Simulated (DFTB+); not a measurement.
## Energy and gradient calculation, with input and output: ZnH4S4 (charge −2)

The run: energy and gradient calculation of ZnH4S4, charge −2. Method and program: DFTB2, R-SCC (DFTB+ 25.1).

The geometry comes from this level: GFN2-xTB.

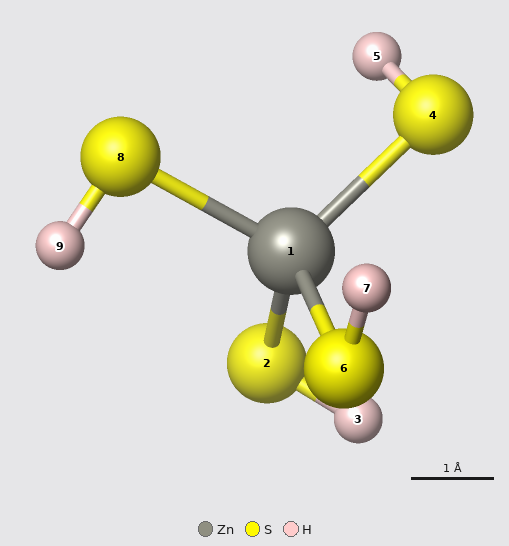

**Figure 1.** The input geometry (ball-and-stick view, seen at a tilt; atoms are numbered from 1 in the order of the input). Sticks mark near contacts.

Input (dftb_in.hsd)
```
# DFTB2 energy and gradient
Geometry = GenFormat {
  <<< "start.gen"
}
Hamiltonian = DFTB {
  SCC = Yes
  SlaterKosterFiles = Type2FileNames {
    Prefix = "slakos/"
    Separator = ""
    Suffix = ".spl"
    LowerCaseTypeName = Yes
  }
  MaxAngularMomentum = {
    Zn = "d"
    S = "d"
    H = "s"
  }
  Charge = -2
  MaxSCCIterations = 100
  Mixer = Broyden {
    MixingParameter = 0.1
  }
  Filling = Fermi {
    Temperature [Kelvin] = 300
  }
}
Analysis = {
  PrintForces = Yes
}
Options = {
  WriteResultsTag = Yes
}
InputVersion = 25.1
```

File start.gen
```
9 C
Zn S H
   1  1      0.014520     -0.006490      0.012600
   2  2      0.007830      0.023400      2.455980
   3  3      0.419960      1.273530      2.568150
   4  2      2.301860     -0.079690     -0.844280
   5  3      2.547950     -1.312670     -0.439590
   6  2     -1.081270      2.018510     -0.804270
   7  3     -0.756200      1.835630     -2.071450
   8  2     -1.164800     -2.002090     -0.760990
   9  3     -2.289850     -1.750130     -0.116150
```

Hardware: 1 thread of Intel Xeon (Sapphire Rapids), 64 GiB of memory available, shared host.

Command:
```bash
dftb+ > dftb.out
```

Log
```
|  DFTB+ development version (commit: a23bfb2)

Reading input file 'dftb_in.hsd'
Parser version: 14

--------------------------------------------------------------------------------
Reading SK-files:
./slakos/znzn.spl
./slakos/zns.spl
./slakos/znh.spl
./slakos/ss.spl
./slakos/sh.spl
./slakos/hh.spl
Done.

Processed input in HSD format written to 'dftb_pin.hsd'

Starting initialization...
--------------------------------------------------------------------------------
WARNING!
-> Dipole printed for a charged system : origin dependent quantity
OpenMP threads:              1
Chosen random seed:          14039967
Current stacksize:           unlimited
Mode:                        Static calculation
Self consistent charges:     Yes
SCC-tolerance:                 0.100000E-04
Max. scc iterations:                    100
Shell resolved Hubbard:      No
Spin polarisation:           No
Nr. of up electrons:            21.000000
Nr. of down electrons:          21.000000
Periodic boundaries:         No
Electronic solver:           Relatively robust
Mixer:                       Broyden mixer
Mixing parameter:                  0.100000
Nr. of chrg. vec. in memory:            100
Max. SCC-cycles:                        100
Electronic temperature:              0.950045E-03 H      0.258520E-01 eV
Initial charges:             Set automatically (system chrg:  -0.200E+01)
Included shells:            Zn:  s, p, d
                             S:  s, p, d
                             H:  s
Extra options:
                             Mulliken analysis
                             Force calculation
Force type                   original

--------------------------------------------------------------------------------

***  Geometry step: 0

 iSCC Total electronic   Diff electronic      SCC error
    1   -0.15580116E+02    0.00000000E+00    0.15821321E+01
    2   -0.15591819E+02   -0.15580116E+02    0.13347333E+01
    3   -0.15622451E+02   -0.11703399E-01    0.85313322E-01
    4   -0.15622535E+02   -0.30632347E-01    0.44614157E-01
    5   -0.15622558E+02   -0.84029236E-04    0.25833016E-01
    6   -0.15622569E+02   -0.22798973E-04    0.68844293E-03
    7   -0.15622569E+02   -0.10725346E-04    0.50082175E-03
    8   -0.15622569E+02   -0.46655195E-08    0.12138708E-04
    9   -0.15622569E+02   -0.47039848E-08    0.32936737E-05

Total Energy:                      -15.5723990041 H         -423.7465 eV
Extrapolated to 0K:                -15.5723990041 H         -423.7465 eV
Total Mermin free energy:          -15.5723990041 H         -423.7465 eV
Force related energy:              -15.5723990041 H         -423.7465 eV

--------------------------------------------------------------------------------
--------------------------------------------------------------------------------
SCC                                    +       0.02 ( 85.3%)       0.03 ( 93.3%)
--------------------------------------------------------------------------------
Missing                                +       0.00 ( 14.7%)       0.00 (  6.7%)
Total                                  =       0.02 (100.0%)       0.03 (100.0%)
--------------------------------------------------------------------------------
```

File detailed.out
```
Fermi distribution function

Calculation with static geometry

********************************************************************************
 iSCC Total electronic   Diff electronic      SCC error
    9   -0.15622569E+02   -0.47039848E-08    0.32936737E-05
********************************************************************************

 Total charge:    -2.00000000

 Atomic gross charges (e)
 Atom           Charge
    1       0.36362115
    2      -0.66247143
    3       0.07173853
    4      -0.66291811
    5       0.07221521
    6      -0.66283539
    7       0.07185562
    8      -0.66210436
    9       0.07089878

Nr. of electrons (up):     42.00000000
Atom populations (up)
 Atom       Population
    1      11.63637885
    2       6.66247143
    3       0.92826147
    4       6.66291811
    5       0.92778479
    6       6.66283539
    7       0.92814438
    8       6.66210436
    9       0.92910122

l-shell populations (up)
 Atom Sh.   l       Population
    1   1   0       0.78323212
    1   2   1       0.92107650
    1   3   2       9.93207023
    2   1   0       1.84282481
    2   2   1       4.82596622
    2   3   2      -0.00631959
    3   1   0       0.92826147
    4   1   0       1.84279882
    4   2   1       4.82642135
    4   3   2      -0.00630206
    5   1   0       0.92778479
    6   1   0       1.84280647
    6   2   1       4.82622413
    6   3   2      -0.00619522
    7   1   0       0.92814438
    8   1   0       1.84258404
    8   2   1       4.82569010
    8   3   2      -0.00616978
    9   1   0       0.92910122

Orbital populations (up)
 Atom Sh.   l   m       Population  Label
    1   1   0   0       0.78323212  s
    1   2   1  -1       0.30579423  p_y
    1   2   1   0       0.30758173  p_z
    1   2   1   1       0.30770054  p_x
    1   3   2  -2       1.98547104  d_xy
    1   3   2  -1       1.98779792  d_yz
    1   3   2   0       1.98363742  d_z2
    1   3   2   1       1.98881671  d_xz
    1   3   2   2       1.98634714  d_x2-y2
    2   1   0   0       1.84282481  s
    2   2   1  -1       1.29032289  p_y
    2   2   1   0       1.62867026  p_z
    2   2   1   1       1.90697306  p_x
    2   3   2  -2      -0.00373525  d_xy
    2   3   2  -1       0.00500524  d_yz
    2   3   2   0      -0.00516211  d_z2
    2   3   2   1       0.00481217  d_xz
    2   3   2   2      -0.00723964  d_x2-y2
    3   1   0   0       0.92826147  s
    4   1   0   0       1.84279882  s
    4   2   1  -1       1.30772718  p_y
    4   2   1   0       1.87540286  p_z
    4   2   1   1       1.64329131  p_x
    4   3   2  -2       0.00432770  d_xy
    4   3   2  -1      -0.00403388  d_yz
    4   3   2   0       0.00192918  d_z2
    4   3   2   1       0.00291530  d_xz
    4   3   2   2      -0.01144036  d_x2-y2
    5   1   0   0       0.92778479  s
    6   1   0   0       1.84280647  s
    6   2   1  -1       1.74083216  p_y
    6   2   1   0       1.20994837  p_z
    6   2   1   1       1.87544360  p_x
    6   3   2  -2       0.00312141  d_xy
    6   3   2  -1       0.00060390  d_yz
    6   3   2   0      -0.01075795  d_z2
    6   3   2   1      -0.00289247  d_xz
    6   3   2   2       0.00372989  d_x2-y2
    7   1   0   0       0.92814438  s
    8   1   0   0       1.84258404  s
    8   2   1  -1       1.73727701  p_y
    8   2   1   0       1.77550858  p_z
    8   2   1   1       1.31290451  p_x
    8   3   2  -2      -0.00055095  d_xy
    8   3   2  -1       0.00266610  d_yz
    8   3   2   0       0.00272965  d_z2
    8   3   2   1      -0.00882730  d_xz
    8   3   2   2      -0.00218728  d_x2-y2
    9   1   0   0       0.92910122  s

Fermi level:                         0.2335696342 H            6.3558 eV
Band energy:                         0.0759586370 H            2.0669 eV
TS:                                  0.0000000000 H            0.0000 eV
Band free energy (E-TS):             0.0759586370 H            2.0669 eV
Extrapolated E(0K):                  0.0759586370 H            2.0669 eV
Input / Output electrons (q):     42.0000000000     42.0000000000

Energy H0:                         -16.0337056441 H         -436.2993 eV
Energy SCC:                          0.4111366977 H           11.1876 eV
Total Electronic energy:           -15.6225689464 H         -425.1117 eV
Repulsive energy:                    0.0501699422 H            1.3652 eV
Total energy:                      -15.5723990041 H         -423.7465 eV
Extrapolated to 0:                 -15.5723990041 H         -423.7465 eV
Total Mermin free energy:          -15.5723990041 H         -423.7465 eV
Force related energy:              -15.5723990041 H         -423.7465 eV

Non-constrained calculation

SCC converged

Total Forces
    1      0.000122921352     -0.000183106557      0.000028990618
    2     -0.005808465688     -0.018426617422     -0.004239526919
    3      0.006131550447      0.018766646313      0.002223203684
    4     -0.005984688051      0.018509653157     -0.004823012313
    5      0.004187594161     -0.018629037921      0.005871972766
    6     -0.003835177147      0.000290923332      0.019551150093
    7      0.004688594349     -0.002271288484     -0.019250486746
    8      0.017674923254     -0.001454569351     -0.008982354112
    9     -0.017177252677      0.003397396933      0.009620062928

Maximal derivative component:        0.195512E-01 au

Warning: dipole moment is not defined absolutely!
Dipole moment:   -0.07650673    0.05102932   -0.05741565 au
Dipole moment:   -0.19446073    0.12970359   -0.14593604 Debye
```

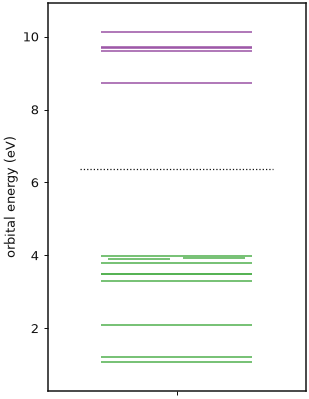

**Figure 2.** Orbital energies near the frontier; the dotted line parts filled from empty levels, and levels within 0.02 eV of each other stand side by side. Highest filled 3.98 eV, lowest empty 8.73 eV, 4.75 eV apart.

Results in brief

- outcome: converged
- Mermin free energy: −15.572399 hartree
- basis functions: 49
- largest force: 1.031 eV/Å
- HOMO: 3.98 eV
- LUMO: 8.73 eV
- peak memory: 0.074 GiB

Notes

Settings chosen away from the usual ones: mixer_damping.

The DFTB+ run behind this (9 atoms in its input) took 0.14 s on one thread of Intel Xeon Platinum 8488C (Sapphire Rapids). The machine was shared, so the time is rough.
